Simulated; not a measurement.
**Ca: single-point calculation**

- system: Ca (Im-3m, 2 atoms in the cell)
- method: DFT, PBE, plane waves, PAW, spin-polarised

Figures and captions count atoms from 1; the log counts them from 0 in places.

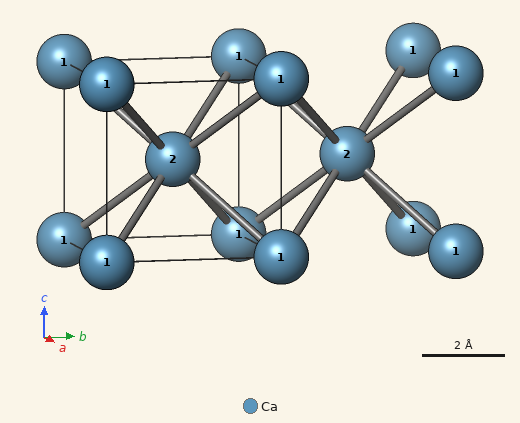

**Figure 1.** The structure as given in the input (ball-and-stick view of the cell of the calculation, repeated 1 × 2 × 1, seen slightly off an axis; atoms are numbered from 1 in the order of the input). An atom can appear more than once, as a periodic image.

## Input
```yaml
crystal:
  lattice:
    - [4.3855240518, 0.0, 0.0]
    - [0.0, 4.3855240518, 0.0]
    - [0.0, 0.0, 4.3855240518]
  atoms:
    - { symbol: Ca, position: [0.0, 0.0, 0.0] }
    - { symbol: Ca, position: [0.5, 0.5, 0.5] }
kpoints:
  mp_grid: { grid: [9, 9, 9] }
scf:
  occupations: { method: fermi_dirac, width: 0.05 }
  algorithm: density_mixing
hamiltonian:
  xc: pbe
  pseudopotentials: { kind: paw }
output:
  forces: true
  stress: true
  eigenvalues: true
accuracy: high
magnetization:
  spin_polarized: true
```

Machine: 2 threads of AMD EPYC (Zen 5), 32 GiB of memory available, shared host.

Run as:
```bash
dft run input.yaml --threads 2 --pin off --max-ram 4096MiB --backend cpu --events-out ev --progress --plain --runs-dir out
```

## What the program printed
```
Engine: dft, x86_64-unknown-linux-gnu
Pseudopotentials: kind: paw
Pseudopotential: Ca, paw, valence charge 10, recommended cutoff 420 eV (normal), Ca.paw
Functional definition: PBE
  parameter kappa = 0.804
  parameter beta = 0.06672455060314922
  exchange = pbe_x(kappa = kappa, mu = beta*pi^2/3)
  correlation = pbe_c(beta = beta)
Crystal: 2 atoms, lattice volume = 84.346 Å³
Basis set: ecut = 420 eV, 1647 PW (Γ), exchange–correlation on 72×72×72 points (8 copies of the dense FFT grid, shifted against one another)
Bands: 14, of which v1, the nominal top of the filled ones, is band 10 counted from 1 (9 counted from 0)
Symmetry: 96 space group operations
Space group: Im-3m (ITA 229), of the structure as read, at distance tolerance 4.4e-5 Å
k-points: 35 of 729
Non-local potential: Ca, projectors of the file, l = 0: 3, l = 1: 2, l = 2: 2
PAW form: soft (Blöchl's): semilocal exchange-correlation on the pseudo side does not see the compensation charge
PAW one-centre angular grid: Ca, 110 points (default); XC on 64 Gauss nodes
Initial density: superposition of atomic densities (chi_scale 0.1, normalization cell)
Initial wavefunctions: pseudopotential atomic-orbital guess
Functional: x = pbe(κ = 0.804, μ = 0.2195149727645171), c = pbe(β = 0.06672455060314922)
iter 1 solved again at ethr=1.45e-4 eV; its pass at ethr=3.10e-3 eV (dr2=2.90e-2 eV) is discarded
SCF iter   1: F=—  HF=-3631.702965 eV  |F-HF|=—  |Δ(HF+E_count)|=         —  Δρ=2.10e-2 (↑2.10e-2 ↓1.86e-2)  dr2=1.24e-1  dr2_m=2.79e-1  M=3.035 μB ∫|m|=3.035 μB  ethr=1.45e-4  ⟨swp⟩=1.0  Hψ=3917  notcnv=0
Mixer restart at iter 1: flushing history
SCF iter   2: F=—  HF=-3633.202672 eV  |F-HF|=—  |Δ(HF+E_count)|=         —  Δρ=1.02e-2 (↑9.11e-3 ↓1.02e-2)  dr2=3.56e-2  dr2_m=6.17e-2  M=1.680 μB ∫|m|=1.680 μB  β_m=0.30  ethr=1.45e-4  ⟨swp⟩=10.0  Hψ=13367  notcnv=0  defer=13
automatic band count: the SCF goes on with 18 bands, as 14 were too few: the levels above may hold too much charge
preconditioner: auto → Kerker (q_TF=auto, 2.146 Å⁻¹)  [metal: Δε(μ)=0.014 eV  Ē_g=3.571 eV  σ=0.050 eV  W_gap=0.07  n_scr=18 (ndim 8)  ℏωp=8.1 eV  f_vac=0.000  D(μ)=1.91/eV (n_scr^D=6)]
spin=Collinear: Kerker preconditioning applied to the charge; magnetization (m = ρ↑ − ρ↓) channel mixes plain (no charge-response kernel on spin).
SCF iter   3: F=—  HF=-3633.325000 eV  |F-HF|=—  |Δ(HF+E_count)|=   1.22e-1  Δρ=8.16e-3 (↑7.58e-3 ↓8.16e-3)  dr2=1.83e-2  dr2_m=4.20e-2  M=1.493 μB ∫|m|=1.493 μB  β_m=0.62  ethr=1.45e-4  ⟨swp⟩=2.1  Hψ=2309  notcnv=0  defer=103
SCF iter   4: F=—  HF=-3633.639480 eV  |F-HF|=—  |Δ(HF+E_count)|=   3.14e-1  Δρ=2.82e-3 (↑2.70e-3 ↓2.82e-3)  dr2=9.27e-4  dr2_m=5.75e-3  M=0.685 μB ∫|m|=0.685 μB  β_m=0.82  ethr=9.17e-5  ⟨swp⟩=3.1  Hψ=2438  notcnv=0  defer=103
SCF iter   5: F=—  HF=-3633.696423 eV  |F-HF|=—  |Δ(HF+E_count)|=   5.69e-2  Δρ=4.85e-4 (↑4.85e-4 ↓4.49e-4)  dr2=8.00e-5  dr2_m=1.39e-4  M=0.288 μB ∫|m|=0.288 μB  β_m=0.91  ethr=4.63e-6  ⟨swp⟩=3.0  Hψ=2500  notcnv=0  defer=103
SCF iter   6: F=—  HF=-3633.698267 eV  |F-HF|=—  |Δ(HF+E_count)|=   1.84e-3  Δρ=3.04e-4 (↑3.04e-4 ↓2.95e-4)  dr2=5.47e-6  dr2_m=6.81e-5  M=0.252 μB ∫|m|=0.252 μB  β_m=0.96  ethr=4.00e-7  ⟨swp⟩=2.9  Hψ=2127  notcnv=0  defer=103
SCF iter   7: F=—  HF=-3633.699400 eV  |F-HF|=—  |Δ(HF+E_count)|=   1.13e-3  Δρ=1.64e-4 (↑1.64e-4 ↓1.54e-4)  dr2=2.72e-6  dr2_m=1.89e-5  M=0.163 μB ∫|m|=0.163 μB  β_m=0.98  ethr=2.74e-8  ⟨swp⟩=3.1  Hψ=2129  notcnv=0  defer=103
Mixer restart at iter 7: flushing history
SCF iter   8: F=—  HF=-3633.699928 eV  |F-HF|=—  |Δ(HF+E_count)|=         —  Δρ=2.04e-5 (↑2.04e-5 ↓2.04e-5)  dr2=2.63e-6  dr2_m=5.04e-14  M=-0.000 μB ∫|m|=0.000 μB  β_m=0.98  ethr=1.36e-8  ⟨swp⟩=8.3  Hψ=5961  notcnv=0  defer=39
SCF iter   9: F=—  HF=-3633.699927 eV  |F-HF|=—  |Δ(HF+E_count)|=   4.29e-7  Δρ=9.15e-6 (↑9.15e-6 ↓9.13e-6)  dr2=4.68e-7  dr2_m=4.10e-13  M=-0.000 μB ∫|m|=0.000 μB  β_m=0.99  ethr=1.32e-8  ⟨swp⟩=1.0  Hψ=1820  notcnv=0  defer=36
iter 10 met the thresholds in force, and the SCF goes on for the forces or the stress (scf.convergence.dr2_threshold)
SCF iter  10: F=-3633.699927 eV  HF=-3633.699927 eV  |F-HF|=3.95e-9  |Δ(HF+E_count)|=   5.88e-8  Δρ=1.40e-6 (↑1.40e-6 ↓1.36e-6)  dr2=6.64e-9  dr2_m=8.55e-13  M=-0.000 μB ∫|m|=0.000 μB  β_m=0.91  ethr=5.00e-10  ⟨swp⟩=6.0  Hψ=5087  notcnv=0
SCF iter  11: F=—  HF=-3633.699927 eV  |F-HF|=—  |Δ(HF+E_count)|=   1.76e-9  Δρ=2.80e-7 (↑2.80e-7 ↓2.75e-7)  dr2=1.76e-10  dr2_m=1.60e-13  M=-0.000 μB ∫|m|=0.000 μB  β_m=0.95  ethr=3.32e-11  ⟨swp⟩=2.0  Hψ=1816  notcnv=0
SCF iter  12: F=-3633.699927 eV  HF=-3633.699927 eV  |F-HF|=4.09e-12  |Δ(HF+E_count)|=  1.79e-10  Δρ=4.79e-8 (↑4.79e-8 ↓4.66e-8)  dr2=8.36e-12  dr2_m=1.07e-14  M=-0.000 μB ∫|m|=0.000 μB  ethr=1.00e-12  ⟨swp⟩=3.9  Hψ=4650  notcnv=0
SCF 1 converged in 12 iterations: F = -3633.699927 eV  dr2 = 8.36e-12
  greatest PAW one-centre occupation: 0.996 electrons in one spin orbital (limit 2), on the Ca atom at site 1 (counted from 0), in its partial waves of l = 0
```

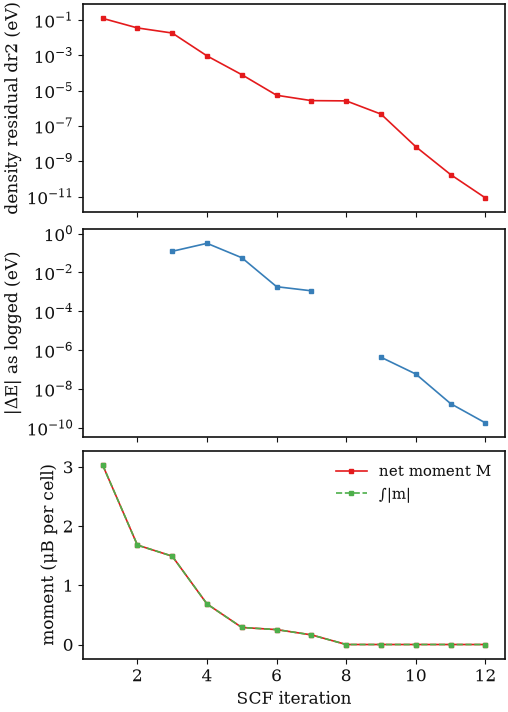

**Figure 2.** Convergence of the self-consistent field: density residual dr2, size of the energy change and magnetic moment against the SCF iteration. The residual falls at every step. The net moment goes from 3.0 to 0.0 μB per cell, and ∫|m| falls to zero.

```
SCF converged after 12 iterations
Magnetization: -0.0000 μB (10.0000 up, 10.0000 down)
Absolute magnetization: 0.0000 μB (∫|ρ↑−ρ↓|, with the PAW one-centre terms)
Spin contamination: 0.0000 ħ² per cell (⟨S²⟩ above its minimum at these occupations)
Per-site moments (μB) at R_I (Å): [(-1.8607434435565768e-7, 1.5666647855786657), (-1.8607434428138634e-7, 1.5666647855786657)]
Free energy (F): -3633.699927 eV
Harris-Foulkes:  -3633.699927 eV  (|F-HF|=4.09e-12)
Internal energy: -3633.671235 eV  (E = F + TS)
E sigma→0 (E₀):  -3633.685581 eV
Entropy (-TS):   -0.028692 eV (-14.346 meV/atom)
Fermi energy:    5.001185 eV
--- Per-component energies (eV) ---
  E_band       = -350.309517
  E_kinetic    = 551.084529
  E_local      = -1696.739827  (includes V_loc(G=0)·N_el)
  E_nonlocal   = 127.311509
  E_hartree    = 567.860508
  E_xc         = -271.779157
  E_vxc        = -338.754154  (∫ρ·V_xc dr)
  E_paw        = -1716.484965  (= ΣΔE_a)
  E_vpaw       = -128.932651  (= ΣTr[D̂ρ^β])
  E_aug_tail   = -0.000012  (compensation charges beyond the density's cutoff)
  E_ewald      = -1194.923819
  E_smearing   = -0.028692  (= −TS)
  E_closure    = -0.000000  (closes the sum)
  Σ components = -3633.699927   (vs F -3633.699927, Δ=0.00e0)
--- Forces (eV/Å), atoms counted from 1 ---
  atom   1  Ca    -0.00000000    -0.00000000    -0.00000000
  atom   2  Ca     0.00000000    -0.00000000     0.00000000
  max |Σ_I F_I| component: 1.48e-29 eV/Å
--- Stress (GPa, compression-positive) ---
        0.010024       0.000000      -0.000000
        0.000000       0.010024       0.000000
       -0.000000       0.000000       0.010024
  P = ⅓ Tr σ = 0.0100 GPa (0.100 kbar)
--- Band table (eV; the first three rows and the last of 70) ---
  k-point 0 ↑: bands = ["-37.0751", "-37.0489", "-18.0906", "-18.0906", "-18.0906", "-17.9895", "-17.9895", "-17.9895", "0.9298", "5.0451", "5.0451", "7.2891", "7.2891", "7.2891", "8.3425", "8.3425", "8.9192", "8.9192"]
  k-point 1 ↑: bands = ["-37.0742", "-37.0496", "-18.0901", "-18.0874", "-18.0874", "-17.9952", "-17.9924", "-17.9924", "1.0414", "4.9933", "5.1184", "7.2552", "7.2552", "7.3372", "8.2018", "8.3613", "8.3613", "8.3902"]
  k-point 2 ↑: bands = ["-37.0716", "-37.0516", "-18.0878", "-18.0782", "-18.0782", "-18.0106", "-18.0007", "-18.0007", "1.3700", "4.7374", "5.3353", "7.1777", "7.1777", "7.4781", "7.8182", "7.8399", "7.8399", "8.1933"]
  k-point 34 ↓: bands = ["-37.0595", "-37.0594", "-18.0806", "-18.0694", "-18.0694", "-18.0452", "-18.0452", "-18.0339", "4.9535", "5.2523", "5.2523", "5.4151", "5.4691", "5.4691", "8.6406", "8.6406", "8.6440", "8.6440"]
```

## Summary

- outcome: converged
- space group (tolerance 0.01 Å): Im-3m (229)
- electrons treated: 20
- free energy: −3633.6999 eV
- Fermi energy: 5.001 eV
- net moment of the cell: 0.00 μB
- integrated absolute moment: 0.00 μB
- pressure: 0.01 GPa
- largest force (length of the vector): under 0.001 eV/Å
- wall time: 1.4 s (CPU time 2.6 s)
- peak memory: 0.43 GiB

## Notes

Settings chosen away from the usual ones: scf.algorithm = "density_mixing", accuracy = "high", magnetization = {"spin_polarized": true}. Warnings of the run: spin is on but no starting moments are given; the state was not tested for a lower one.
